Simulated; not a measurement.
# TaPb: one candidate of a structure search, part 3 of 4

Where does this trial cell of TaPb go when cell and atoms are let free?

DFT PBE, scalar-relativistic, plane waves, PAW.

### 6 A loose first relaxation (after the kick)

input.yaml

```yaml
crystal:
  lattice:
    - [4.7129430207, 0.0, 0.0]
    - [-1.2953487089, 6.7098566714, 0.0]
    - [-1.2647670054, -2.6928006865, 6.1526162569]
  atoms:
    - { symbol: Ta, position: [0.7573480126, 0.3977022389, 0.4016763977] }
    - { symbol: Ta, position: [0.744675238, 0.1032296706, 0.6071406559] }
    - { symbol: Ta, position: [0.7331242551, 0.6095639979, 0.1068061859] }
    - { symbol: Ta, position: [0.7677407126, 0.8856787491, 0.887820416] }
    - { symbol: Pb, position: [0.3346097187, 0.4079159437, 0.6683285717] }
    - { symbol: Pb, position: [0.1635352135, 0.8302830426, 0.5756601317] }
    - { symbol: Pb, position: [0.1468438547, 0.3363012099, 0.0857587529] }
    - { symbol: Pb, position: [0.3521229948, 0.9293251473, 0.1668088881] }
basis:
  ecutwfc: 420
kpoints:
  mp_grid: { grid: [4, 4, 4] }
hamiltonian:
  xc: pbe
scf:
  occupations: { method: gaussian, width: 0.1 }
  lower_state_search: "off"
output:
  forces: true
  stress: true
  eigenvalues: true
relax:
  adjacent_minimum: "off"
  f_tol: 0.04
  max_steps: 70
  cell: { stress_tol: 0.4 }
```

Run with:

```bash
$ dft run input.yaml --threads 1 --pin off --max-ram 2560MiB --backend cpu --events-out ev --progress --plain --runs-dir out
```

The program printed:

```text
Warning: RAYON_NUM_THREADS=1 ignored (pool sized by the plan → 1); use --threads N
[... 9 set-up lines as earlier in the session ...]
Crystal: 8 atoms, lattice volume = 194.565 Å³
Basis set: ecut = 420 eV, 3807 PW (Γ), exchange–correlation on 64×96×96 points (8 copies of the dense FFT grid, shifted against one another)
Bands: 65, of which v1, the nominal top of the filled ones, is band 54 counted from 1 (53 counted from 0)
Symmetry: 1 space group operations
Space group: P1 (ITA 1), of the structure as read, at distance tolerance 5.8e-5 Å
k-points: 36 of 64 (time reversal used)
[... 8 set-up lines as earlier in the session ...]
SCF iter   1: F=—  HF=-87347.534204 eV  |F-HF|=—  |Δ(HF+E_count)|=         —  Δρ=4.65e-3  dr2=4.51e-2  ethr=1.77e-3  ⟨swp⟩=7.1  Hψ=9174  notcnv=0
preconditioner: auto → Kerker (q_TF=auto, 2.473 Å⁻¹)  [metal: Δε(μ)=0.009 eV  Ē_g=11.940 eV  σ=0.100 eV  W_gap=0.05  n_scr=42 (ndim 8)  ℏωp=23.2 eV  f_vac=0.000  D(μ)=9.36/eV (n_scr^D=84)]
SCF iter   2: F=—  HF=-87347.532608 eV  |F-HF|=—  |Δ(HF+E_count)|=   1.60e-3  Δρ=2.63e-3  dr2=1.37e-2  ethr=4.17e-5  ⟨swp⟩=2.1  Hψ=3069  notcnv=0
SCF iter   3: F=—  HF=-87347.531079 eV  |F-HF|=—  |Δ(HF+E_count)|=   1.53e-3  Δρ=3.24e-4  dr2=2.75e-4  ethr=1.27e-5  ⟨swp⟩=2.0  Hψ=2752  notcnv=0
SCF iter   4: F=—  HF=-87347.531116 eV  |F-HF|=—  |Δ(HF+E_count)|=   3.73e-5  Δρ=9.85e-5  dr2=3.14e-5  ethr=2.55e-7  ⟨swp⟩=2.1  Hψ=3147  notcnv=0
SCF iter   5: F=—  HF=-87347.531115 eV  |F-HF|=—  |Δ(HF+E_count)|=   1.39e-6  Δρ=2.46e-5  dr2=2.43e-6  ethr=2.91e-8  ⟨swp⟩=2.5  Hψ=3497  notcnv=0
SCF iter   6: F=—  HF=-87347.531115 eV  |F-HF|=—  |Δ(HF+E_count)|=   6.53e-9  Δρ=7.34e-6  dr2=2.06e-7  ethr=2.25e-9  ⟨swp⟩=2.0  Hψ=2912  notcnv=0
SCF iter   7: F=-87347.531115 eV  HF=-87347.531115 eV  |F-HF|=5.43e-9  |Δ(HF+E_count)|=   6.74e-9  Δρ=2.66e-6  dr2=2.22e-8  ethr=9.26e-11  ⟨swp⟩=11.4  Hψ=11129  notcnv=0
SCF 1 converged in 7 iterations: F = -87347.531115 eV  dr2 = 2.22e-8
relax step   1: F+E_penalty+E_count = -87347.53111458 eV  Δ(F+E_penalty+E_count) = +0.000e0 eV  max|allowed force component| = 4.443e-1 eV/Å  Δτ_max = 0.0000 Å  P = +0.315 GPa  Ω = 194.565 Å³  (7 SCF iters, dr2 threshold 1.00e-7 eV, accepted)
Crystal: 8 atoms, lattice volume = 192.847 Å³
Basis set: ecut = 420 eV, 3775 PW (Γ), exchange–correlation on 64×96×96 points (8 copies of the dense FFT grid, shifted against one another)
[... 2 set-up lines as earlier in the session ...]
iter 1 solved again at ethr=3.78e-4 eV; its pass at ethr=3.10e-3 eV (dr2=4.08e-1 eV) is discarded
SCF iter   1: F=—  HF=-87348.126230 eV  |F-HF|=—  |Δ(HF+E_count)|=         —  Δρ=1.15e-2  dr2=4.11e-1  ethr=3.78e-4  ⟨swp⟩=1.0  Hψ=14376  notcnv=0
preconditioner: auto → Kerker (q_TF=auto, 2.477 Å⁻¹)  [metal: Δε(μ)=0.002 eV  Ē_g=11.907 eV  σ=0.100 eV  W_gap=0.01  n_scr=42 (ndim 8)  ℏωp=23.3 eV  f_vac=0.000  D(μ)=8.70/eV (n_scr^D=72)]
SCF iter   2: F=—  HF=-87348.071440 eV  |F-HF|=—  |Δ(HF+E_count)|=   5.48e-2  Δρ=6.74e-3  dr2=1.45e-1  ethr=3.78e-4  ⟨swp⟩=1.1  Hψ=2344  notcnv=0
SCF iter   3: F=—  HF=-87348.040090 eV  |F-HF|=—  |Δ(HF+E_count)|=   3.14e-2  Δρ=8.80e-4  dr2=2.61e-3  ethr=1.34e-4  ⟨swp⟩=2.0  Hψ=3029  notcnv=0
SCF iter   4: F=—  HF=-87348.040032 eV  |F-HF|=—  |Δ(HF+E_count)|=   5.72e-5  Δρ=2.35e-4  dr2=1.40e-4  ethr=2.41e-6  ⟨swp⟩=2.4  Hψ=3607  notcnv=0
SCF iter   5: F=—  HF=-87348.040043 eV  |F-HF|=—  |Δ(HF+E_count)|=   1.08e-5  Δρ=5.96e-5  dr2=1.18e-5  ethr=1.30e-7  ⟨swp⟩=2.9  Hψ=4230  notcnv=0
SCF iter   6: F=—  HF=-87348.040043 eV  |F-HF|=—  |Δ(HF+E_count)|=   1.71e-7  Δρ=1.95e-5  dr2=1.25e-6  ethr=1.10e-8  ⟨swp⟩=2.0  Hψ=3035  notcnv=0
SCF iter   7: F=-87348.040043 eV  HF=-87348.040043 eV  |F-HF|=2.36e-8  |Δ(HF+E_count)|=   6.70e-8  Δρ=5.97e-6  dr2=1.03e-7  ethr=7.41e-10  ⟨swp⟩=9.0  Hψ=10632  notcnv=0
SCF 2 converged in 7 iterations: F = -87348.040043 eV  dr2 = 1.03e-7
relax step   2: F+E_penalty+E_count = -87348.04004296 eV  Δ(F+E_penalty+E_count) = -5.089e-1 eV  max|allowed force component| = 2.793e-1 eV/Å  Δτ_max = 0.1559 Å  P = -0.750 GPa  Ω = 192.847 Å³  energy of the carried Pulay correction = +3.270e-4 eV  (7 SCF iters, dr2 threshold 8.00e-7 eV, accepted)
Crystal: 8 atoms, lattice volume = 187.365 Å³
Basis set: ecut = 420 eV, 3669 PW (Γ), exchange–correlation on 64×96×96 points (8 copies of the dense FFT grid, shifted against one another)
iter 1 solved again at ethr=3.28e-4 eV; its pass at ethr=3.10e-3 eV (dr2=3.54e-1 eV) is discarded
SCF iter   1: F=—  HF=-87348.534067 eV  |F-HF|=—  |Δ(HF+E_count)|=         —  Δρ=8.97e-3  dr2=3.56e-1  ethr=3.28e-4  ⟨swp⟩=1.1  Hψ=14064  notcnv=0
preconditioner: auto → Kerker (q_TF=auto, 2.489 Å⁻¹)  [metal: Δε(μ)=0.031 eV  Ē_g=12.010 eV  σ=0.100 eV  W_gap=0.17  n_scr=42 (ndim 8)  ℏωp=23.6 eV  f_vac=0.000  D(μ)=7.02/eV (n_scr^D=50)]
SCF iter   2: F=—  HF=-87348.483685 eV  |F-HF|=—  |Δ(HF+E_count)|=   5.04e-2  Δρ=5.30e-3  dr2=1.37e-1  ethr=3.28e-4  ⟨swp⟩=1.1  Hψ=2345  notcnv=0
SCF iter   3: F=—  HF=-87348.450829 eV  |F-HF|=—  |Δ(HF+E_count)|=   3.29e-2  Δρ=8.17e-4  dr2=2.07e-3  ethr=1.27e-4  ⟨swp⟩=2.0  Hψ=2897  notcnv=0
SCF iter   4: F=—  HF=-87348.450613 eV  |F-HF|=—  |Δ(HF+E_count)|=   2.16e-4  Δρ=2.30e-4  dr2=1.09e-4  ethr=1.92e-6  ⟨swp⟩=2.4  Hψ=3730  notcnv=0
SCF iter   5: F=—  HF=-87348.450595 eV  |F-HF|=—  |Δ(HF+E_count)|=   1.85e-5  Δρ=5.86e-5  dr2=8.54e-6  ethr=1.01e-7  ⟨swp⟩=2.0  Hψ=3725  notcnv=0
SCF iter   6: F=-87348.450594 eV  HF=-87348.450594 eV  |F-HF|=9.31e-8  |Δ(HF+E_count)|=   2.43e-7  Δρ=1.67e-5  dr2=6.81e-7  ethr=7.41e-10  ⟨swp⟩=10.7  Hψ=12020  notcnv=0
SCF 3 converged in 6 iterations: F = -87348.450594 eV  dr2 = 6.81e-7
relax step   3: F+E_penalty+E_count = -87348.45059425 eV  Δ(F+E_penalty+E_count) = -4.106e-1 eV  max|allowed force component| = 5.358e-1 eV/Å  Δτ_max = 0.0753 Å  P = +0.216 GPa  Ω = 187.365 Å³  energy of the carried Pulay correction = +1.390e-3 eV  (6 SCF iters, dr2 threshold 8.00e-7 eV, accepted)
[... from here on, the SCF cycles and remarks between the steps are left out ...]
relax step   4: F+E_penalty+E_count = -87348.91826994 eV  Δ(F+E_penalty+E_count) = -4.677e-1 eV  max|allowed force component| = 4.454e-1 eV/Å  Δτ_max = 0.0734 Å  P = +0.750 GPa  Ω = 183.076 Å³  energy of the carried Pulay correction = +2.244e-3 eV  (6 SCF iters, dr2 threshold 8.00e-7 eV, accepted)
relax step   5: F+E_penalty+E_count = -87349.25712497 eV  Δ(F+E_penalty+E_count) = -3.389e-1 eV  max|allowed force component| = 3.012e-1 eV/Å  Δτ_max = 0.1064 Å  P = +1.634 GPa  Ω = 180.280 Å³  energy of the carried Pulay correction = +2.810e-3 eV  (7 SCF iters, dr2 threshold 8.00e-7 eV, accepted)
relax step   6: F+E_penalty+E_count = -87349.34766812 eV  Δ(F+E_penalty+E_count) = -9.054e-2 eV  max|allowed force component| = 1.123e-1 eV/Å  Δτ_max = 0.2000 Å  P = -0.313 GPa  Ω = 184.058 Å³  energy of the carried Pulay correction = +2.046e-3 eV  (7 SCF iters, dr2 threshold 8.00e-7 eV, accepted)
relax step   7: F+E_penalty+E_count = -87349.35895437 eV  Δ(F+E_penalty+E_count) = -1.129e-2 eV  max|allowed force component| = 1.404e-1 eV/Å  Δτ_max = 0.2000 Å  P = +0.013 GPa  Ω = 184.014 Å³  energy of the carried Pulay correction = +2.055e-3 eV  (6 SCF iters, dr2 threshold 8.00e-7 eV, accepted)
relax step   8: F+E_penalty+E_count = -87349.35553123 eV  Δ(F+E_penalty+E_count) = +3.423e-3 eV  max|allowed force component| = 3.590e-1 eV/Å  Δτ_max = 0.1383 Å  P = +0.628 GPa  Ω = 184.450 Å³  energy of the carried Pulay correction = +1.968e-3 eV  (6 SCF iters, dr2 threshold 8.00e-7 eV, rejected (line search))
relax step   9: F+E_penalty+E_count = -87349.38291870 eV  Δ(F+E_penalty+E_count) = -2.396e-2 eV  max|allowed force component| = 1.830e-1 eV/Å  Δτ_max = 0.0675 Å  P = -0.011 GPa  Ω = 184.728 Å³  energy of the carried Pulay correction = +1.912e-3 eV  (8 SCF iters, accepted)
relax step  10: F+E_penalty+E_count = -87349.40680204 eV  Δ(F+E_penalty+E_count) = -2.388e-2 eV  max|allowed force component| = 8.791e-2 eV/Å  Δτ_max = 0.0973 Å  P = +0.315 GPa  Ω = 185.024 Å³  energy of the carried Pulay correction = +1.854e-3 eV  (6 SCF iters, dr2 threshold 8.00e-7 eV, accepted)
relax step  11: F+E_penalty+E_count = -87349.37701583 eV  Δ(F+E_penalty+E_count) = +2.979e-2 eV  max|allowed force component| = 2.737e-1 eV/Å  Δτ_max = 0.1436 Å  P = +0.286 GPa  Ω = 186.021 Å³  energy of the carried Pulay correction = +1.656e-3 eV  (6 SCF iters, dr2 threshold 7.25e-7 eV, rejected (line search))
relax step  12: F+E_penalty+E_count = -87349.40540194 eV  Δ(F+E_penalty+E_count) = +1.400e-3 eV  max|allowed force component| = 2.013e-1 eV/Å  Δτ_max = 0.0487 Å  P = -0.118 GPa  Ω = 186.059 Å³  energy of the carried Pulay correction = +1.648e-3 eV  (8 SCF iters, rejected (line search))
relax step  13: F+E_penalty+E_count = -87349.41183060 eV  Δ(F+E_penalty+E_count) = -5.029e-3 eV  max|allowed force component| = 2.640e-2 eV/Å  Δτ_max = 0.0240 Å  P = -0.075 GPa  Ω = 185.747 Å³  energy of the carried Pulay correction = +1.710e-3 eV  (7 SCF iters, accepted)
Basis set: ecut = 420 eV, 3589 PW (Γ), exchange–correlation on 72×90×90 points (8 copies of the dense FFT grid, shifted against one another)
[... 1 set-up line as earlier in the session ...]
iter 1 solved again at ethr=9.13e-8 eV; its pass at ethr=3.10e-3 eV (dr2=9.86e-5 eV) is discarded
SCF iter   1: F=—  HF=-87349.415460 eV  |F-HF|=—  |Δ(HF+E_count)|=         —  Δρ=3.34e-4  dr2=1.14e-5  ethr=9.13e-8  ⟨swp⟩=4.1  Hψ=16682  notcnv=0
preconditioner: auto → Kerker (q_TF=auto, 2.493 Å⁻¹)  [metal: Δε(μ)=0.031 eV  Ē_g=12.336 eV  σ=0.100 eV  W_gap=0.17  n_scr=48 (ndim 8)  ℏωp=23.8 eV  f_vac=0.000  D(μ)=3.20/eV (n_scr^D=16)]
SCF iter   2: F=—  HF=-87349.415759 eV  |F-HF|=—  |Δ(HF+E_count)|=   2.99e-4  Δρ=1.72e-4  dr2=3.10e-6  ethr=1.06e-8  ⟨swp⟩=1.1  Hψ=2343  notcnv=0
SCF iter   3: F=—  HF=-87349.415803 eV  |F-HF|=—  |Δ(HF+E_count)|=   4.41e-5  Δρ=3.98e-6  dr2=9.34e-9  ethr=2.87e-9  ⟨swp⟩=2.0  Hψ=4126  notcnv=0
iter 4 did not close the SCF: its close was put off for the readings that it lacked (scf_convergence_deferred on its scf_iter line)
SCF iter   4: F=-87349.415803 eV  HF=-87349.415803 eV  |F-HF|=5.82e-11  |Δ(HF+E_count)|=   1.07e-8  Δρ=4.40e-7  dr2=2.89e-10  ethr=8.65e-12  ⟨swp⟩=2.1  Hψ=4311  notcnv=0
iter 5 did not close the SCF: its close was put off for the readings that it lacked (scf_convergence_deferred on its scf_iter line)
SCF iter   5: F=-87349.415803 eV  HF=-87349.415803 eV  |F-HF|=2.91e-11  |Δ(HF+E_count)|=  4.37e-11  Δρ=1.02e-7  dr2=2.70e-11  ethr=1.00e-12  ⟨swp⟩=1.0  Hψ=2340  notcnv=0
SCF iter   6: F=-87349.415803 eV  HF=-87349.415803 eV  |F-HF|=1.46e-11  |Δ(HF+E_count)|=  1.46e-11  Δρ=2.32e-8  dr2=2.20e-12  ethr=1.00e-12  ⟨swp⟩=4.9  Hψ=7211  notcnv=0
SCF 14 converged in 6 iterations: F = -87349.415803 eV  dr2 = 2.20e-12
relax step  14: F+E_penalty+E_count = -87349.41580260 eV  Δ(F+E_penalty+E_count) = -3.972e-3 eV  max|allowed force component| = 2.649e-2 eV/Å  Δτ_max = 0.0000 Å  P = -0.056 GPa  Ω = 185.747 Å³  stress off target by 1.41e-1 GPa  SCF on the basis re-selected at this cell (its energy is not comparable with the rows above)  (6 SCF iters)
basis re-selected at this cell: Δ(F+E_penalty+E_count) = -3.972e-3 eV, ΔP = +0.020 GPa vs the last step (what re-selecting the basis moved, of the pressure what is left beyond the Pulay correction that the steps carried, after the strain that the cell walked since its last selection, with what the two solves' SCF thresholds leave and, on support functions, any second-order correction that the steps lacked; it is no measure of the basis error at this ecutwfc). The dense FFT grid was sized anew with the basis: this SCF ran on 36×45×45 points, the steps before it on 32×48×48, so part of this shift can come from that change (see relax.cell in the input reference). This SCF's stress stands 1.41e-1 GPa from its target on what of the cell is left free (relax.cell.stress_tol is 4.00e-1 GPa) and its largest allowed force component is 2.65e-2 eV/Å (relax.f_tol is 4.00e-2 eV/Å): within both
SCF converged after 6 iterations
Free energy (F): -87349.415803 eV
Harris-Foulkes:  -87349.415803 eV  (|F-HF|=1.46e-11)
Internal energy: -87349.399781 eV  (E = F + TS)
E sigma→0 (E₀):  -87349.407792 eV
Entropy (-TS):   -0.016022 eV (-2.003 meV/atom)
Fermi energy:    14.745316 eV
--- Per-component energies (eV) ---
  E_band       = -587.673416
  E_kinetic    = 2625.664975
  E_local      = -6403.508931  (includes V_loc(G=0)·N_el)
  E_nonlocal   = 1459.183191
  E_hartree    = 2442.759964
  E_xc         = -1751.010081
  E_vxc        = -1339.864544  (∫ρ·V_xc dr)
  E_paw        = -75223.081667  (= ΣΔE_a)
  E_vpaw       = -1814.668847  (= ΣTr[D̂ρ^β])
  E_aug_tail   = 0.000814  (compensation charges beyond the density's cutoff)
  E_ewald      = -10499.408046
  E_smearing   = -0.016022  (= −TS)
  E_closure    = 0.000000  (closes the sum)
  Σ components = -87349.415803   (vs F -87349.415803, Δ=0.00e0)
--- Forces (eV/Å), atoms counted from 1 ---
  atom   1  Ta    -0.00580285     0.01117895     0.02649112
  atom   2  Ta    -0.01869438    -0.00875743    -0.00430883
  atom   3  Ta     0.00787254    -0.00967900    -0.00267122
  atom   4  Ta    -0.00626462     0.01299685    -0.00729340
  atom   5  Pb     0.00504009    -0.00247056    -0.00786041
  atom   6  Pb     0.00624627    -0.00704049     0.00264335
  atom   7  Pb     0.00164959    -0.00380835    -0.00383080
  atom   8  Pb     0.00995410     0.00758026    -0.00316969
  max |Σ_I F_I| component: 7.42e-7 eV/Å
--- Stress (GPa, compression-positive) ---
        0.018984       0.048684       0.010778
        0.048684      -0.119366      -0.019267
        0.010778      -0.019267      -0.066951
  P = ⅓ Tr σ = -0.0558 GPa (-0.558 kbar)
--- Band table (eV; the first three rows and the last of 36) ---
  k-point 0: bands = ["-53.2928", "-53.2719", "-53.1704", "-53.1414", "-20.0191", "-19.9733", "-19.9315", "-19.9225", "-19.9154", "-19.8410", "-19.8012", "-19.6936", "-19.5629", "-19.4198", "-19.3613", "-19.2754", "-2.5191", "-2.5071", "-2.4641", "-2.3442", "-2.3259", "-2.2934", "-2.2790", "-2.2676", "-2.2012", "-2.1223", "-2.0970", "-2.0434", "-2.0318", "-2.0083", "-1.9861", "-1.9834", "-1.9340", "-1.9267", "-1.9001", "-1.8745", "2.9238", "6.8592", "6.9634", "7.1095", "9.4744", "10.0862", "10.2331", "10.8969", "11.6132", "11.8863", "12.0848", "12.3810", "13.4041", "13.4910", "13.6544", "13.7917", "14.4761", "14.6834", "15.6859", "15.8626", "16.0910", "16.6256", "16.9146", "17.2721", "17.2784", "17.4705", "17.5103", "17.6344", "18.1567"]
  k-point 1: bands = ["-53.2922", "-53.2718", "-53.1737", "-53.1390", "-19.9925", "-19.9690", "-19.9387", "-19.9250", "-19.8813", "-19.8514", "-19.7945", "-19.7484", "-19.5648", "-19.3930", "-19.3803", "-19.2808", "-2.4990", "-2.4548", "-2.4013", "-2.3306", "-2.2936", "-2.2831", "-2.2708", "-2.2404", "-2.1757", "-2.1212", "-2.1145", "-2.0720", "-2.0499", "-2.0278", "-2.0089", "-2.0044", "-1.9762", "-1.9559", "-1.9377", "-1.8993", "3.2573", "5.7548", "6.6989", "6.7959", "10.2809", "10.8340", "11.0778", "11.3186", "11.6646", "11.9602", "12.3356", "12.6498", "13.2024", "13.6003", "13.7177", "13.9138", "14.3435", "14.5834", "15.3331", "15.4107", "15.8484", "16.1406", "16.4953", "16.8124", "17.1358", "17.2428", "17.5575", "17.7109", "17.7416"]
  k-point 2: bands = ["-53.2916", "-53.2716", "-53.1766", "-53.1369", "-19.9712", "-19.9507", "-19.9301", "-19.9253", "-19.8599", "-19.8456", "-19.8278", "-19.7882", "-19.5637", "-19.4038", "-19.3691", "-19.2867", "-2.4806", "-2.3738", "-2.3286", "-2.2993", "-2.2847", "-2.2637", "-2.2242", "-2.1762", "-2.1694", "-2.1646", "-2.1201", "-2.1086", "-2.0969", "-2.0845", "-2.0295", "-2.0174", "-2.0107", "-1.9995", "-1.9852", "-1.9073", "4.1359", "4.3600", "6.5038", "6.5738", "11.0644", "11.0781", "11.7628", "11.8471", "12.1048", "12.2106", "12.6631", "13.1382", "13.3724", "13.5716", "13.7141", "13.8461", "13.9791", "14.2256", "14.6512", "15.0014", "15.7318", "16.0921", "16.3306", "16.4154", "16.6196", "16.7269", "17.1621", "17.4846", "17.8938"]
  k-point 35: bands = ["-53.2892", "-53.2744", "-53.1765", "-53.1366", "-19.9647", "-19.9431", "-19.9357", "-19.9294", "-19.8620", "-19.8573", "-19.8002", "-19.7814", "-19.6526", "-19.3778", "-19.3465", "-19.2718", "-2.4307", "-2.3961", "-2.3656", "-2.3323", "-2.2879", "-2.2750", "-2.2736", "-2.2121", "-2.1659", "-2.1504", "-2.1404", "-2.1184", "-2.0891", "-2.0628", "-2.0228", "-1.9931", "-1.9803", "-1.9724", "-1.9600", "-1.9358", "4.6746", "4.7073", "6.3347", "6.7637", "9.6136", "9.7322", "10.7249", "11.9211", "12.2669", "12.5809", "12.8932", "13.2680", "13.4320", "13.6015", "13.9237", "14.0908", "14.2014", "14.4819", "14.6727", "15.1116", "15.1675", "15.8213", "16.3339", "16.7724", "16.8544", "17.1391", "17.2928", "17.4410", "17.8644"]
--- Relaxed structure (13 steps of the walk, 10 accepted, 1 SCFs on fresh bases) ---
  F+E_penalty+E_count = -87349.41580260 eV   max|allowed force component| = 2.649e-2 eV/Å   (the final SCF, on the basis selected at the relaxed cell)
  cell:  # Å, volume = 185.7469 Å³
    - [5.232303489502924, 0.12887387523633667, 0.21816911031094488]
    - [-1.2546157066203278, 6.395946609101965, -0.5649268947345003]
    - [-1.192962791174018, -3.0786490813556435, 5.717178167646121]
  atoms:
    - { symbol: Ta, position: [0.7402138088937059, 0.4640603563602505, 0.4498692420894363] }
    - { symbol: Ta, position: [0.7595465737699967, 0.025540269257993797, 0.536659436132727] }
    - { symbol: Ta, position: [0.7441958191303917, 0.6041104652571937, 0.10921494980983869] }
    - { symbol: Ta, position: [0.7562616147231097, 0.8779935572576101, 0.8830028244431449] }
    - { symbol: Pb, position: [0.2821635289007325, 0.3884933352867068, 0.6422160186894372] }
    - { symbol: Pb, position: [0.23557149450762854, 0.8757942476266365, 0.6261549841932544] }
    - { symbol: Pb, position: [0.1817134541458132, 0.36364818898464246, 0.1109917721550561] }
    - { symbol: Pb, position: [0.3003337059286224, 0.9003595799689668, 0.14189077238710596] }
```

It took 6.8 min on 1 thread of Intel Xeon Platinum 8488C (Sapphire Rapids), shared host; peak memory 0.69 GiB.

Relaxation path:

```
step  E - E(step 1) (eV/cell)  largest force component (eV/Å)  pressure (GPa)  volume (Å³)
   1                   0.0000                          0.4443            0.32       194.57
   2                  -0.5089                          0.2793           -0.75       192.85
   3                  -0.9195                          0.5358            0.22       187.37
   4                  -1.3872                          0.4454            0.75       183.08
   5                  -1.7260                          0.3013            1.63       180.28
   6                  -1.8166                          0.1123           -0.31       184.06
   7                  -1.8278                          0.1404            0.01       184.01
   8                  -1.8244                          0.3590            0.63       184.45
   9                  -1.8518                          0.1830           -0.01       184.73
  10                  -1.8757                          0.0879            0.31       185.02
  11                  -1.8459                          0.2737            0.29       186.02
  12                  -1.8743                          0.2013           -0.12       186.06
  13                  -1.8807                          0.0264           -0.08       185.75
  14                  -1.8847                          0.0265           -0.06       185.75
```

Step 1 is the start. Step 14 repeats the geometry before it on a plane-wave basis chosen anew for that cell, so its energy need not be comparable with the rows above. Steps 8, 11, 12 were tried and not accepted.

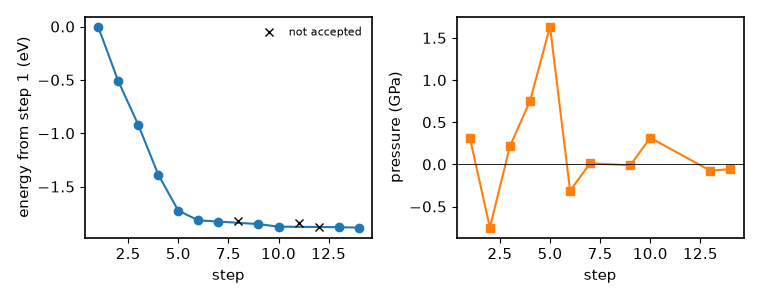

Energy and pressure along the relaxation.

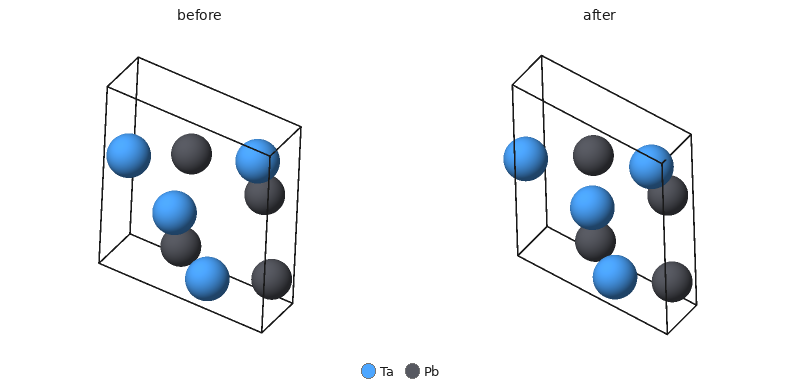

Before and after, at one scale.

|  | before | after | change |
| --- | --- | --- | --- |
| a (Å) | 4.713 | 5.238 | +11.1 % |
| b (Å) | 6.834 | 6.542 | -4.3 % |
| c (Å) | 6.834 | 6.602 | -3.4 % |
| α (°) | 110.60 | 119.74 | +8.3 % |
| β (°) | 100.66 | 98.97 | -1.7 % |
| γ (°) | 100.93 | 99.85 | -1.1 % |
| volume (Å³/atom) | 24.32 | 23.22 | -4.5 % |
| shortest distance (Å) | 2.791 | 2.772 | -0.7 % |
| space group (0.01 Å) | P1 | P1 | same |

[end of part 3 of 4]
